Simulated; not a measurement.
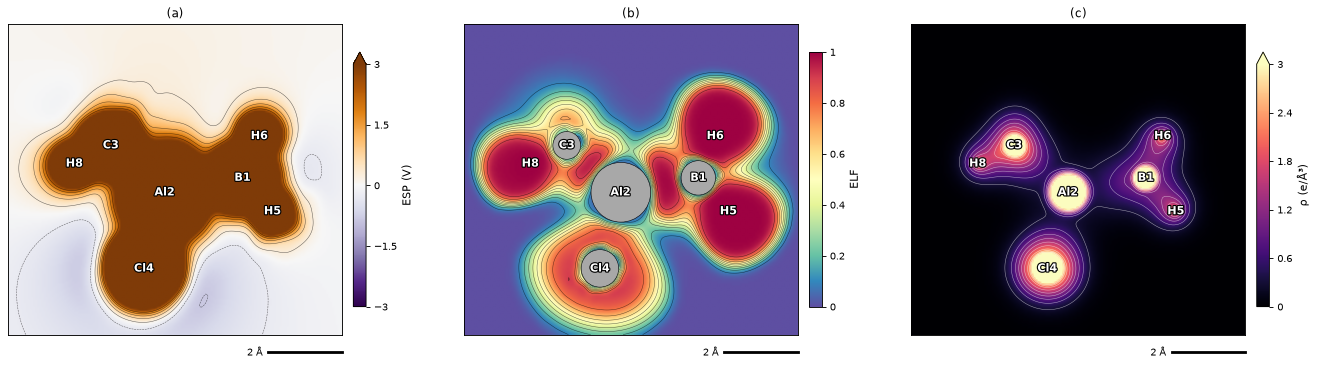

*CH5AlBCl. (a) molecular electrostatic potential; (b) electron localisation function; (c) total electron density on the plane of atoms Al2, B1 and H5. Grey discs cover the atomic cores in the ELF map.*

Computed with RKS LDA/cc-pVDZ.

```xyz
9

B    -0.7171    1.8114   -0.7383
Al   -0.1196   -0.2315   -0.5235
C     0.6439   -1.1156    1.0310
Cl   -0.4071   -1.4770   -2.2455
H    -1.2022    2.2266   -1.7786
H    -0.5983    2.6286    0.1640
H    -0.0495   -1.0438    1.9002
H     0.8636   -2.1880    0.8458
H     1.5862   -0.6108    1.3449
```

Question: What do the fields say about this system?

Answer: The section cuts through B, Al, C, Cl and H sites. C–Al (1.94 Å): the density is about 0.69 e/Å³ at the midpoint; the ELF peaks at about 0.95 between the atoms; a shared but strongly polarised pair. Al–B (2.14 Å): the density is about 0.56 e/Å³ at the midpoint; the ELF peaks at about 1 between the atoms; a shared electron pair. Al–Cl (2.14 Å): ρ at the midpoint is about 0.64 e/Å³; the ELF peaks at about 0.85 in the valence shell of Cl, 0.9 Å from its nucleus, and is about 0.80 at the midpoint. C–H (1.11 Å): ρ at the midpoint is about 1.8 e/Å³; the ELF climbs to about 1 towards the hydrogen, as it does in any bond to H (a covalent bond by its length). B–H (1.22 Å): ρ is about 1.2 e/Å³ halfway; the ELF climbs to about 1 towards the hydrogen; an ordinary covalent bond to hydrogen. The ELF also peaks beside Cl4, away from the bonds: lone-pair regions. Outside the dense part of the molecule the potential is most negative (−0.8 V) near Cl4.

Run time: the LDA/cc-pVDZ relaxation behind this (9 atoms in its input) took 13 s (wall time) on one thread of Intel Xeon 6975P-C (Granite Rapids), with a peak memory of 0.16 GiB. The command was `dft run input.yaml --threads 1 --pin off --max-ram 2048MiB --backend cpu --events-out ev --progress --plain --runs-dir out`. The host was shared, and the program was a development build.
